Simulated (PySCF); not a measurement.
# singlet CHCl at 6 levels

We compute a comparison of 6 runs (B3LYP/def2-TZVPPD, CAM-B3LYP/def2-TZVPPD, M06-L/def2-TZVPPD, PBE0/def2-TZVPPD, SVWN5/def2-TZVPPD, wB97M-V/def2-TZVPPD) of singlet CHCl. The job is set up through a Python script.

The results are computed with PySCF 2.14.0.

4 further runs of the same task are left out: 4 set aside as unsound or not needed. Runs told in other sessions of the task aren't counted.

## 1. The structure to begin with

The species is CHCl (3 atoms), meant as a singlet with charge 0. SMILES of the parent species: `[CH]Cl`. Geometry: relaxed at GFN2-xTB. That shape belongs to the parent species and isn't relaxed for this state.

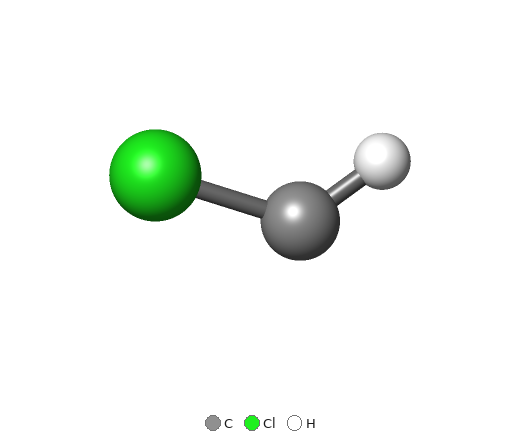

The structure, seen from a chosen angle (carbon grey, chlorine green, hydrogen white).

## 2. The energy at B3LYP/def2-TZVPPD (run 1)

The input, input.py:

```python
from pyscf import gto, dft

mol = gto.M(
    atom='C -0.219390 -0.345910 -0.155120; Cl 1.166020 -0.020350 0.636770; H -0.946630 0.366260 -0.481650',
    max_memory=1860,
    verbose=3,
    basis='def2-tzvppd',
)

ks = dft.RKS(mol)
ks.xc = 'b3lyp'
ks.conv_tol = 1e-10
ks.grids.level = 5
ks.kernel()
if not ks.converged:
    ks = ks.newton().run(ks.mo_coeff, ks.mo_occ)

e_tot = ks.e_tot
print('E = %.10f Eh' % e_tot)
```

Started as:

```sh
$ OMP_NUM_THREADS=1 python input.py
```

What it wrote:

```text
converged SCF energy = -498.798322283374
E = -498.7983222834 Eh
```

It took 8.4 s on 1 thread of Arm Neoverse V2, shared host; peak memory 0.51 GiB.

## 3. A single-point energy at CAM-B3LYP/def2-TZVPPD (run 2)

The input, calc.py:

```python
from pyscf import gto, dft

mol = gto.M(
    atom='''
C     -0.414587    -0.653675    -0.293134
Cl     2.203458    -0.038456     1.203321
H     -1.788871     0.692131    -0.910187
''',
    max_memory=1860,
    basis='def2-tzvppd',
    verbose=3,
    unit='bohr',
    charge=0,
    spin=0,
)

myscf = dft.RKS(mol)
myscf.xc = 'cam-b3lyp'
myscf.conv_tol = 1e-10
myscf.grids.level = 5
myscf.kernel()
if not myscf.converged:
    myscf = myscf.newton().run(myscf.mo_coeff, myscf.mo_occ)

e_tot = myscf.e_tot
print('Final energy', e_tot)
```

Started as:

```sh
$ OMP_NUM_THREADS=1 python calc.py
```

What it wrote:

```text
converged SCF energy = -498.77070508612
Final energy -498.7707050861196
```

Wall time 13 s (1 thread of Arm Neoverse V2, shared host); peak memory 0.51 GiB.

Run 3 isn't shown in full; the table further down has it.

## 4. A single-point energy at PBE0/def2-TZVPPD (run 4)

The input, run.py:

```python
from pyscf import gto, dft

mol = gto.M(
    atom='''
C       -0.219390      -0.345910      -0.155120
Cl       1.166020      -0.020350       0.636770
H       -0.946630       0.366260      -0.481650
''',
    verbose=3,
    max_memory=1860,
    charge=0,
    basis='def2-tzvppd',
)

mf = dft.RKS(mol)
mf.xc = 'pbe0'
mf.conv_tol = 1e-10
mf.grids.level = 5
mf.kernel()
if not mf.converged:
    mf = mf.newton().run(mf.mo_coeff, mf.mo_occ)

e_tot = mf.e_tot
print('E(%s) = %.9f' % ('PBE0', e_tot))
```

Started as:

```sh
$ OMP_NUM_THREADS=1 python run.py
```

What it wrote:

```text
converged SCF energy = -498.577285744273
E(PBE0) = -498.577285744
```

Wall time 8.1 s (1 thread of Arm Neoverse V2, shared host); peak memory 0.51 GiB.

Run 5 isn't shown in full; the table further down has it.

## 5. The energy at wB97M-V/def2-TZVPPD (run 6)

The input, run.py:

```python
from pyscf import gto, dft

system = gto.M(
    atom=[
    ('C', (-0.219390, -0.345910, -0.155120)),
    ('Cl', (1.166020, -0.020350, 0.636770)),
    ('H', (-0.946630, 0.366260, -0.481650)),
],
    basis='def2-tzvppd',
    max_memory=1860,
    verbose=3,
    spin=0,
)

myscf = dft.RKS(system, xc='wb97m-v')
myscf.conv_tol = 1e-10
myscf.nlcgrids.level = 1
myscf.grids.level = 5
myscf.kernel()
if not myscf.converged:
    myscf = myscf.newton().run(myscf.mo_coeff, myscf.mo_occ)

etot = myscf.e_tot
print('E = %.10f Eh' % etot)
```

Started as:

```sh
$ OMP_NUM_THREADS=1 python run.py
```

What it wrote:

```text
converged SCF energy = -498.741781552371
E = -498.7417815524 Eh
```

It took 32 s on 1 thread of Arm Neoverse V2, shared host; peak memory 0.57 GiB.

## 6. Overview of the runs

```csv
run,level,nlc grid,energy (Eh),dipole moment (D),HOMO energy (eV),LUMO energy (eV),wall time
1,B3LYP/def2-TZVPPD,–,-498.798322,1.59,-5.90,-3.38,8.4 s
2,CAM-B3LYP/def2-TZVPPD,–,-498.770705,1.62,-7.53,-1.88,13 s
3,M06-L/def2-TZVPPD,–,-498.766383,1.56,-4.86,-3.90,18 s
4,PBE0/def2-TZVPPD,–,-498.577286,1.59,-6.09,-3.14,8.1 s
5,SVWN5/def2-TZVPPD,–,-496.926867,1.65,-4.80,-4.59,6.3 s
6,wB97M-V/def2-TZVPPD,1,-498.741782,1.61,-8.41,-0.79,32 s
```

## 7. Summary of results

| quantity | value |
| --- | --- |
| run 6: total energy | -498.74178 Eh |
| run 6: dipole moment | 1.61 D |
| run 6: HOMO energy | -8.41 eV |
| run 6: LUMO energy | -0.79 eV |
| run 6: HOMO–LUMO gap | 7.63 eV |

The dipole moment (its size) runs from 1.56 D (M06-L/def2-TZVPPD) to 1.65 D (SVWN5/def2-TZVPPD). The HOMO–LUMO gap runs from 0.21 eV (SVWN5/def2-TZVPPD) to 7.63 eV (wB97M-V/def2-TZVPPD). Totals of different functionals can't be ranked against each other. All runs together took 86 s, the longest 32 s.
